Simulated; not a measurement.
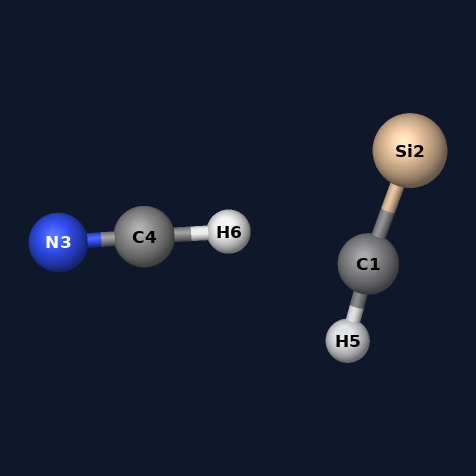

Atoms carry their numbers in the input. State: charge −1, singlet. The computed structure is the end point of a PBE-D4/def2-SVPD optimisation. No frequency run is at hand to confirm it as a minimum.

Describe the coordination of atom 4.

Answer. C4 has 2 neighbours (N3 at 1.17, H6 at 1.15 Å); the arrangement is linear.

What is the geometry at C1?

Answer. C1 has 2 neighbours (Si2 at 1.66, H5 at 1.10 Å); the arrangement is linear.

Run time: the run behind this (6 atoms in its input) needed 13 s (wall time) on 2 threads of AMD EPYC 7R43. The host was shared, so the time is rough. The program was a development build.
